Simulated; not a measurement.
# Phonons of TiInSi in the AlB2 type

Question: is the lattice of TiInSi in the AlB2 type stable, and if so, what are its coupling constant and resistivity?

Calculated with an electronic-structure code; DFT PBE, scalar-relativistic, plane waves, PAW; PAW set soft_1.

The structure was built from a prototype and need not be the compound's stable phase.

## Step 1: The structure

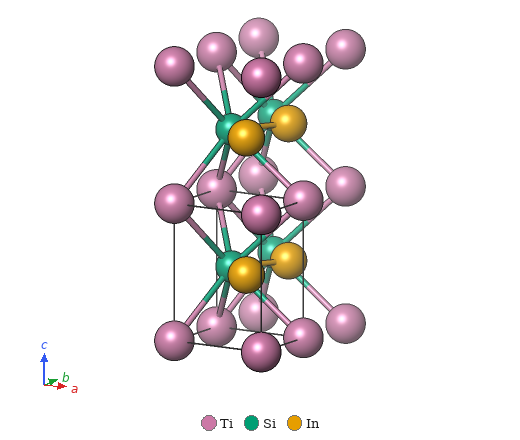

The cell as given, slightly off an axis (titanium pink, silicon teal, indium orange). 1×2×2 cells are drawn. Bonds to atoms that aren't drawn are left out. Some periodic images of atoms are drawn too.

## Step 2: Quick single point

One cheap point first: pressure, gap and cost.

File input.yaml:

```yaml
crystal:
  lattice:
    - [4.12344, 0.0, 0.0]
    - [-2.06172, 3.57101, 0.0]
    - [0.0, 0.0, 4.32962]
  atoms:
    - { symbol: Ti, position: [0.0, 0.0, 0.0] }
    - { symbol: Si, position: [0.33333333, 0.66666667, 0.5] }
    - { symbol: In, position: [0.66666667, 0.33333333, 0.5] }
kpoints:
  mp_grid: { grid: [6, 6, 4] }
hamiltonian:
  xc: pbe
  pseudopotentials: { kind: paw, paw: { folder: soft_1 } }
scf:
  occupations: { method: gaussian, width: 0.1 }
output:
  forces: true
  stress: true
  eigenvalues: true
```

Run with:

```console
$ dft run input.yaml --threads 4 --pin off --max-ram 12288MiB --backend cpu --events-out ev --progress --plain --runs-dir out
```

Numbers of over 12 decimals in the logs are rounded to 6 here.

Log:

```text
[the first part of the log is left out]
E sigma→0 (E₀):  -8731.407553 eV
Entropy (-TS):   -0.016409 eV (-5.470 meV/atom)
Fermi energy:    10.518668 eV
--- Per-component energies (eV) ---
  E_band       = -214.587486
  E_kinetic    = 539.359935
  E_local      = -2219.280648  (includes V_loc(G=0)·N_el)
  E_nonlocal   = 411.535647
  E_hartree    = 893.712193
  E_xc         = -314.431197
  E_vxc        = -281.187730  (∫ρ·V_xc dr)
  E_paw        = -5763.115525  (= ΣΔE_a)
  E_vpaw       = -452.439796  (= ΣTr[D̂ρ^β])
  E_aug_tail   = 0.000106  (compensation charges beyond the density's cutoff)
  E_ewald      = -2279.179858
  E_smearing   = -0.016409  (= −TS)
  E_closure    = -0.000000  (closes the sum)
  Σ components = -8731.415757   (vs F -8731.415757, Δ=0.00e0)
--- Forces (eV/Å), atoms counted from 1 ---
  atom   1  Ti     0.00000000    -0.00000000     0.00000000
  atom   2  Si     0.00000000    -0.00000000     0.00000000
  atom   3  In    -0.00000000     0.00000000     0.00000000
  max |Σ_I F_I| component: 1.85e-17 eV/Å
--- Stress (GPa, compression-positive) ---
        8.521105       0.000000       0.000000
        0.000000       8.521105       0.000000
        0.000000       0.000000     -15.683706
  P = ⅓ Tr σ = 0.4528 GPa (4.528 kbar)
--- Band table (eV; the first three rows and the last of 21) ---
  k-point 0: bands = ["-47.3448", "-23.6091", "-23.5965", "-23.5965", "-4.9693", "-4.9693", "-4.8594", "-4.6350", "-4.6350", "-0.7188", "7.9726", "8.7491", "8.7491", "9.2551", "10.7151", "10.7151", "10.9396", "11.7976", "11.7976"]
  k-point 1: bands = ["-47.3448", "-23.6118", "-23.5963", "-23.5963", "-4.9703", "-4.9703", "-4.8481", "-4.6398", "-4.6398", "-0.4343", "5.9728", "9.1053", "9.1053", "10.2402", "10.2402", "10.2592", "11.3093", "11.3093", "11.6474"]
  k-point 2: bands = ["-47.3447", "-23.6145", "-23.5961", "-23.5961", "-4.9712", "-4.9712", "-4.8368", "-4.6445", "-4.6445", "-0.0799", "4.7689", "9.7865", "9.7865", "10.0232", "10.0232", "10.3596", "10.3596", "10.7486", "12.1879"]
  k-point 20: bands = ["-47.3440", "-23.6123", "-23.6041", "-23.6040", "-4.9971", "-4.8834", "-4.6810", "-4.6760", "-4.6751", "2.3531", "3.5003", "5.6957", "7.7208", "8.2081", "10.9040", "11.1867", "11.2597", "11.4937", "11.6714"]
```

Wall time 0.9 s (4 threads of Arm Neoverse V1, shared host); peak memory 0.35 GiB.

Numbers from this step:

| Item | Value |
| --- | --- |
| pressure | 0.4528 GPa |
| volume per atom | 21.25 Å³/atom |
| metallic on mesh | yes |
| gap on the k-mesh | 0 eV |

The start is at 0.45 GPa on this mesh and has no gap.

## Step 3: Relaxation

The structure is brought to rest under this functional.

Edit input.yaml of step 2 so:

```diff
@@ -10,3 +10,3 @@
 kpoints:
-  mp_grid: { grid: [6, 6, 4] }
+  mp_grid: { grid: [9, 9, 8] }
 hamiltonian:
@@ -20 +20,6 @@
   eigenvalues: true
+relax:
+  adjacent_minimum: "off"
+  f_tol: 0.005
+  max_steps: 80
+  cell: { stress_tol: 0.05 }
```

Log:

```text
[...]
Crystal: 3 atoms, lattice volume = 63.753 Å³
Basis set: ecut = 420 eV, 1203 PW (Γ), exchange–correlation on 60×60×60 points (8 copies of the dense FFT grid, shifted against one another)
Bands: 19, of which v1, the nominal top of the filled ones, is band 15 counted from 1 (14 counted from 0)
Symmetry: 12 space group operations
[...]
k-points: 60 of 648 (time reversal used)
[...]
SCF iter   1: F=—  HF=-8731.596707 eV  |F-HF|=—  |Δ(HF+E_count)|=         —  Δρ=3.03e-2  dr2=7.27e-1  ethr=3.10e-3  ⟨swp⟩=6.0  Hψ=5633  notcnv=0
[...]
SCF iter   8: F=-8731.384261 eV  HF=-8731.384261 eV  |F-HF|=4.29e-9  |Δ(HF+E_count)|=   3.70e-8  Δρ=5.61e-6  dr2=2.52e-8  ethr=3.45e-10  ⟨swp⟩=5.1  Hψ=4875  notcnv=0
SCF 1 converged in 8 iterations: F = -8731.384261 eV  dr2 = 2.52e-8
[...]
relax step   1: F+E_penalty+E_count = -8731.38426143 eV  Δ(F+E_penalty+E_count) = +0.000e0 eV  max|allowed force component| = 1.049e-16 eV/Å  Δτ_max = 0.0000 Å  P = +0.420 GPa  Ω = 63.753 Å³  (8 SCF iters, dr2 threshold 1.00e-7 eV, accepted)
Crystal: 3 atoms, lattice volume = 62.818 Å³
Basis set: ecut = 420 eV, 1195 PW (Γ), exchange–correlation on 60×60×60 points (8 copies of the dense FFT grid, shifted against one another)
[...]
iter 1 solved again at ethr=5.74e-5 eV; its pass at ethr=3.10e-3 eV (dr2=1.67e-2 eV) is discarded
[...]
SCF iter   6: F=-8731.766516 eV  HF=-8731.766517 eV  |F-HF|=3.14e-8  |Δ(HF+E_count)|=   1.12e-7  Δρ=9.11e-6  dr2=7.07e-8  ethr=1.03e-9  ⟨swp⟩=5.5  Hψ=5092  notcnv=0
SCF 2 converged in 6 iterations: F = -8731.766516 eV  dr2 = 7.07e-8
relax step   2: F+E_penalty+E_count = -8731.76651647 eV  Δ(F+E_penalty+E_count) = -3.823e-1 eV  max|allowed force component| = 6.476e-17 eV/Å  Δτ_max = 0.0000 Å  P = -1.627 GPa  Ω = 62.818 Å³  energy of the carried Pulay correction = +1.179e-4 eV  (6 SCF iters, dr2 threshold 3.00e-7 eV, accepted)
Crystal: 3 atoms, lattice volume = 60.664 Å³
Basis set: ecut = 420 eV, 1171 PW (Γ), exchange–correlation on 60×60×60 points (8 copies of the dense FFT grid, shifted against one another)
[...]
SCF iter   6: F=-8732.047141 eV  HF=-8732.047141 eV  |F-HF|=3.53e-8  |Δ(HF+E_count)|=   5.38e-8  Δρ=8.29e-6  dr2=6.04e-8  ethr=1.03e-9  ⟨swp⟩=5.7  Hψ=5102  notcnv=0
SCF 3 converged in 6 iterations: F = -8732.047141 eV  dr2 = 6.04e-8
relax step   3: F+E_penalty+E_count = -8732.04714067 eV  Δ(F+E_penalty+E_count) = -2.806e-1 eV  max|allowed force component| = 1.264e-16 eV/Å  Δτ_max = 0.0000 Å  P = -1.496 GPa  Ω = 60.664 Å³  energy of the carried Pulay correction = +3.684e-4 eV  (6 SCF iters, dr2 threshold 3.00e-7 eV, accepted)
[... from here on, the SCF cycles and remarks between the steps are left out ...]
relax step   4: F+E_penalty+E_count = -8732.26679802 eV  Δ(F+E_penalty+E_count) = -2.197e-1 eV  max|allowed force component| = 5.011e-17 eV/Å  Δτ_max = 0.0000 Å  P = -0.897 GPa  Ω = 58.447 Å³  energy of the carried Pulay correction = +6.342e-4 eV  (6 SCF iters, dr2 threshold 3.00e-7 eV, accepted)
relax step   5: F+E_penalty+E_count = -8732.41785473 eV  Δ(F+E_penalty+E_count) = -1.511e-1 eV  max|allowed force component| = 4.857e-17 eV/Å  Δτ_max = 0.0000 Å  P = +0.243 GPa  Ω = 56.274 Å³  energy of the carried Pulay correction = +9.037e-4 eV  (6 SCF iters, dr2 threshold 3.00e-7 eV, accepted)
relax step   6: F+E_penalty+E_count = -8732.54901457 eV  Δ(F+E_penalty+E_count) = -1.312e-1 eV  max|allowed force component| = 7.324e-17 eV/Å  Δτ_max = 0.0000 Å  P = +1.123 GPa  Ω = 54.654 Å³  energy of the carried Pulay correction = +1.116e-3 eV  (6 SCF iters, dr2 threshold 3.00e-7 eV, accepted)
relax step   7: F+E_penalty+E_count = -8732.80764742 eV  Δ(F+E_penalty+E_count) = -2.586e-1 eV  max|allowed force component| = 1.172e-16 eV/Å  Δτ_max = 0.0000 Å  P = +1.665 GPa  Ω = 53.231 Å³  energy of the carried Pulay correction = +1.309e-3 eV  (6 SCF iters, dr2 threshold 3.00e-7 eV, accepted)
relax step   8: F+E_penalty+E_count = -8733.03301054 eV  Δ(F+E_penalty+E_count) = -2.254e-1 eV  max|allowed force component| = 1.727e-16 eV/Å  Δτ_max = 0.0000 Å  P = +3.661 GPa  Ω = 51.482 Å³  energy of the carried Pulay correction = +1.548e-3 eV  (6 SCF iters, dr2 threshold 3.00e-7 eV, accepted)
relax step   9: F+E_penalty+E_count = -8733.06692719 eV  Δ(F+E_penalty+E_count) = -3.392e-2 eV  max|allowed force component| = 4.934e-17 eV/Å  Δτ_max = 0.0000 Å  P = +1.851 GPa  Ω = 52.360 Å³  energy of the carried Pulay correction = +1.454e-3 eV  (6 SCF iters, dr2 threshold 3.00e-7 eV, accepted)
relax step  10: F+E_penalty+E_count = -8733.09345407 eV  Δ(F+E_penalty+E_count) = -2.653e-2 eV  max|allowed force component| = 1.079e-16 eV/Å  Δτ_max = 0.0000 Å  P = -1.539 GPa  Ω = 53.998 Å³  energy of the carried Pulay correction = +1.243e-3 eV  (6 SCF iters, dr2 threshold 3.00e-7 eV, accepted)
relax step  11: F+E_penalty+E_count = -8733.09784852 eV  Δ(F+E_penalty+E_count) = -4.394e-3 eV  max|allowed force component| = 5.860e-17 eV/Å  Δτ_max = 0.0000 Å  P = -0.026 GPa  Ω = 53.148 Å³  energy of the carried Pulay correction = +1.347e-3 eV  (6 SCF iters, dr2 threshold 3.00e-7 eV, accepted)
relax step  12: F+E_penalty+E_count = -8733.09785623 eV  Δ(F+E_penalty+E_count) = -7.713e-6 eV  max|allowed force component| = 7.710e-17 eV/Å  Δτ_max = 0.0000 Å  P = -0.001 GPa  Ω = 53.135 Å³  energy of the carried Pulay correction = +1.349e-3 eV  (6 SCF iters, dr2 threshold 1.60e-8 eV, accepted)
relax step  13: F+E_penalty+E_count = -8733.10161123 eV  Δ(F+E_penalty+E_count) = -3.755e-3 eV  max|allowed force component| = 1.110e-16 eV/Å  Δτ_max = 0.0000 Å  P = +0.186 GPa  Ω = 53.135 Å³  stress off target by 2.82e-1 GPa  SCF on the basis re-selected at this cell (its energy is not comparable with the rows above)  (7 SCF iters)
relax step  14: F+E_penalty+E_count = -8733.10171927 eV  Δ(F+E_penalty+E_count) = -1.080e-4 eV  max|allowed force component| = 1.974e-16 eV/Å  Δτ_max = 0.0000 Å  P = +0.006 GPa  Ω = 53.237 Å³  energy of the carried Pulay correction = -1.718e-5 eV  (6 SCF iters, dr2 threshold 1.99e-7 eV, accepted)
[...]
SCF iter   1: F=—  HF=-8733.101726 eV  |F-HF|=—  |Δ(HF+E_count)|=         —  Δρ=1.58e-5  dr2=5.00e-9  ethr=1.87e-7  ⟨swp⟩=3.0  Hψ=8397  notcnv=0
eigensolver tolerance schedule: the retry pair's looser diagonalisation over-reported the residual by 10841.64 of it (diagonalisation noise at 1.89 of the residual, at the tolerance the schedule requests for it); recorded, not acted on — ethr = c·dr2/N_el stays at c = 1.0e-1
[...]
SCF iter   2: F=—  HF=-8733.101738 eV  |F-HF|=—  |Δ(HF+E_count)|=   1.16e-5  Δρ=7.92e-6  dr2=1.94e-9  ethr=1.72e-11  ⟨swp⟩=2.9  Hψ=2248  notcnv=0
[...]
SCF iter   9: F=-8733.101738 eV  HF=-8733.101738 eV  |F-HF|=5.46e-12  |Δ(HF+E_count)|=  1.82e-12  Δρ=1.37e-10  dr2=2.19e-17  ethr=1.00e-12  ⟨swp⟩=2.0  Hψ=2760  notcnv=0
SCF 15 converged in 9 iterations: F = -8733.101738 eV  dr2 = 2.19e-17
relax step  15: F+E_penalty+E_count = -8733.10173791 eV  Δ(F+E_penalty+E_count) = -1.863e-5 eV  max|allowed force component| = 1.665e-16 eV/Å  Δτ_max = 0.0000 Å  P = +0.005 GPa  Ω = 53.237 Å³  stress off target by 9.07e-3 GPa  SCF on the basis re-selected at this cell (its energy is not comparable with the rows above)  (9 SCF iters)
[...]
SCF converged after 9 iterations
Free energy (F): -8733.101738 eV
[...]
Internal energy: -8733.085326 eV  (E = F + TS)
E sigma→0 (E₀):  -8733.093532 eV
Entropy (-TS):   -0.016412 eV (-5.471 meV/atom)
Fermi energy:    12.664854 eV
[...]
--- Stress (GPa, compression-positive) ---
        0.009070       0.000000       0.000000
        0.000000       0.009070       0.000000
        0.000000       0.000000      -0.001942
  P = ⅓ Tr σ = 0.0054 GPa (0.054 kbar)
--- Band table (eV; the first three rows and the last of 60) ---
  k-point 0: bands = [... 11 lower, 8.9982, 9.1398, 11.4837, 12.7255, 12.7255, 14.8310, 14.8310, 15.6278]
  k-point 1: bands = [... 11 lower, 9.2944, 9.4164, 11.7971, 12.4920, 12.4920, 15.1365, 15.1365, 15.6115]
  k-point 2: bands = [... 11 lower, 10.1366, 10.2538, 11.5357, 12.0040, 12.0040, 14.3454, 15.2101, 15.2101]
  k-point 59: bands = [... 11 lower, 8.8148, 9.9011, 10.3741, 13.0621, 13.2893, 14.0003, 14.1332, 14.1882]
--- Relaxed structure (13 steps of the walk, 13 accepted, 2 SCFs on fresh bases) ---
  F+E_penalty+E_count = -8733.10173791 eV   max|allowed force component| = 1.665e-16 eV/Å   (the final SCF, on the basis selected at the relaxed cell)
  cell:  # Å, volume = 53.2369 Å³
    - [4.694975, 0, 0.0]
    - [-2.347488, 4.065968, 0.0]
    - [0.0, 0.0, 2.788791]
  atoms:
    - { symbol: Ti, position: [0, 0, 0.0] }
    - { symbol: Si, position: [0.333333, 0.666667, 0.500000] }
    - { symbol: In, position: [0.666667, 0.333333, 0.500000] }
```

Wall time 32 s (4 threads); peak memory 0.45 GiB; 2 min of CPU time.

Relaxation path:

```
step  energy less that of the first step (eV)  largest force component (eV/Å)  pressure (GPa)  volume (Å³)
   1                                   0.0000                          0.0000            0.42        63.75
   2                                  -0.3823                          0.0000           -1.63        62.82
   3                                  -0.6629                          0.0000           -1.50        60.66
   4                                  -0.8825                          0.0000           -0.90        58.45
   5                                  -1.0336                          0.0000            0.24        56.27
   6                                  -1.1648                          0.0000            1.12        54.65
   7                                  -1.4234                          0.0000            1.67        53.23
   8                                  -1.6488                          0.0000            3.66        51.48
   9                                  -1.6827                          0.0000            1.85        52.36
  10                                  -1.7092                          0.0000           -1.54        54.00
  11                                  -1.7136                          0.0000           -0.03        53.15
  12                                  -1.7136                          0.0000            0.00        53.13
 13*                                  -1.7174                          0.0000            0.19        53.13
  14                                  -1.7175                          0.0000            0.01        53.24
 15*                                  -1.7175                          0.0000            0.01        53.24
```

Relaxation steps marked * repeat the geometry before them on a plane-wave basis chosen anew for their cell, so energy and pressure can jump there.

The run keeps the 12 symmetry operations that it works with, so distortions that break them were not tested.

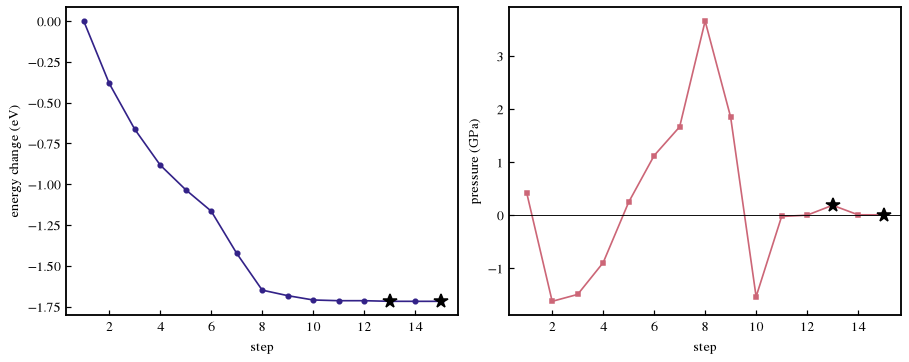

Energy and pressure along the relaxation. Stars mark steps on a basis chosen anew.

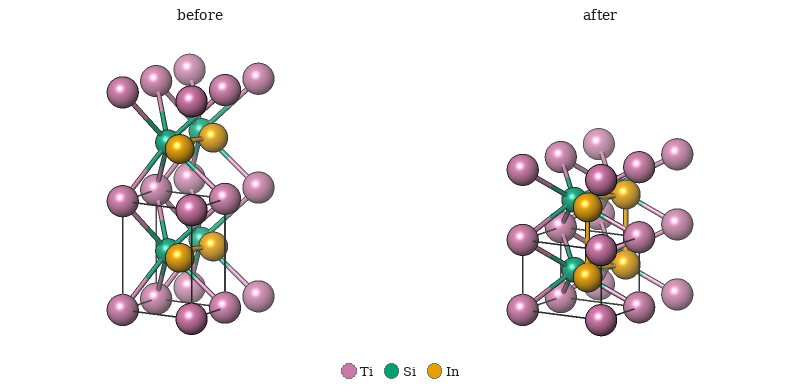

The structure before and after the relaxation, drawn at the same scale. Bonds to atoms that aren't drawn are left out.

```
     cell as run  before  after   change
           a (Å)   4.123  4.695  +13.9 %
           b (Å)   4.123  4.695  +13.9 %
           c (Å)   4.330  2.789  -35.6 %
volume (Å³/atom)   21.25  17.75  -16.5 %
```

Final coordinates:

```xyz
3
Lattice="4.6950 0.0000 0.0000 -2.3475 4.0660 0.0000 0.0000 0.0000 2.7888" Properties=species:S:1:pos:R:3 pbc="T T T"
Ti    0.0000    0.0000    0.0000
Si    0.0000    2.7106    1.3944
In    2.3475    1.3553    1.3944
```

This step gave:

| Property | Result |
| --- | --- |
| pressure | 0.005399 GPa |
| volume per atom | 17.75 Å³/atom |

The largest force is now zero by symmetry and the largest stress component 0.0091 GPa.

## Step 4: Relaxation

The cell moved far, so the relaxation is started again from the new cell to confirm it.

input.yaml, the sections that differ from step 3:

```yaml
crystal:
  lattice:
    - [4.6949750764, 0.0, 0.0]
    - [-2.3474875382, 4.0659676863, 0.0]
    - [0.0, 0.0, 2.7887907698]
  atoms:
    - { symbol: Ti, position: [0.0, 0.0, 0.0] }
    - { symbol: Si, position: [0.3333333333, 0.6666666667, 0.5] }
    - { symbol: In, position: [0.6666666667, 0.3333333333, 0.5] }
kpoints:
  mp_grid: { grid: [9, 9, 10] }
# hamiltonian, scf, output, relax: as in step 3
```

Log:

```text
[the first part of the log is left out]
  E_vxc        = -284.082526  (∫ρ·V_xc dr)
  E_paw        = -5762.838714  (= ΣΔE_a)
  E_vpaw       = -452.440826  (= ΣTr[D̂ρ^β])
  E_aug_tail   = 0.000112  (compensation charges beyond the density's cutoff)
  E_ewald      = -2410.502965
  E_smearing   = -0.013350  (= −TS)
  E_closure    = -0.000000  (closes the sum)
  Σ components = -8733.110138   (vs F -8733.110138, Δ=0.00e0)
[...]
--- Stress (GPa, compression-positive) ---
        0.021811      -0.000000       0.000000
        0.000000       0.021811       0.000000
        0.000000       0.000000       0.029511
  P = ⅓ Tr σ = 0.0244 GPa (0.244 kbar)
--- Band table (eV; the first three rows and the last of 72) ---
[...]
--- Relaxed structure (3 steps of the walk, 3 accepted, 1 SCFs on fresh bases) ---
[...]
cell:  # Å, volume = 53.3476 Å³
    - [4.723902, 0.0, 0.0]
    - [-2.361951, 4.091020, 0.0]
    - [0.0, 0.0, 2.760465]
  atoms:
    - { symbol: Ti, position: [0, 0, 0.0] }
    - { symbol: Si, position: [0.333333, 0.666667, 0.5] }
    - { symbol: In, position: [0.666667, 0.333333, 0.5] }
```

It took 9.8 s on 4 threads; peak memory 0.44 GiB.

Relaxation path:

```
step  energy less that of the first step (eV)  largest force component (eV/Å)  pressure (GPa)  volume (Å³)
   1                                   0.0000                          0.0000            0.13        53.24
   2                                  -0.0042                          0.0000           -0.04        53.38
   3                                  -0.0042                          0.0000            0.02        53.35
   4                                  -0.0042                          0.0000            0.02        53.35
```

The log counts 1 steps on a newly chosen plane-wave basis, not all of them marked here; energy and pressure can jump at such steps.

```
conventional cell, symmetrised  before  after  change
                         a (Å)   4.695  4.724  +0.6 %
                         b (Å)   4.695  4.724  +0.6 %
                         c (Å)   2.789  2.760  -1.0 %
              volume (Å³/atom)   17.75  17.78  +0.2 %
```

Final coordinates:

```cif
data_structure
_symmetry_space_group_name_H-M 'P 1'
_symmetry_Int_Tables_number 1
_cell_length_a 4.7239
_cell_length_b 4.7239
_cell_length_c 2.7605
_cell_angle_alpha 90.000
_cell_angle_beta 90.000
_cell_angle_gamma 120.000
_cell_volume 53.35
loop_
_atom_site_label
_atom_site_type_symbol
_atom_site_fract_x
_atom_site_fract_y
_atom_site_fract_z
_atom_site_occupancy
Ti1 Ti 0.00000 0.00000 0.00000 1
Si2 Si 0.33333 0.66667 0.50000 1
In3 In 0.66667 0.33333 0.50000 1
```

This step gave:

```yaml
pressure: 0.02438 GPa
volume_per_atom: 17.78 Å³/atom
```

The largest force is now zero by symmetry and the largest stress component 0.030 GPa.

(Continued in part 2 of 3.)

[Logs are printed without paths, hosts, clocks, repeated set-up lines and the standing remarks that a program may print on its own settings, such as how far it seeks lower states.]

[Hosts, paths, dates, database ids (printed as entryN), source tags and the programs' standing remarks are cut or masked in the printed files.]
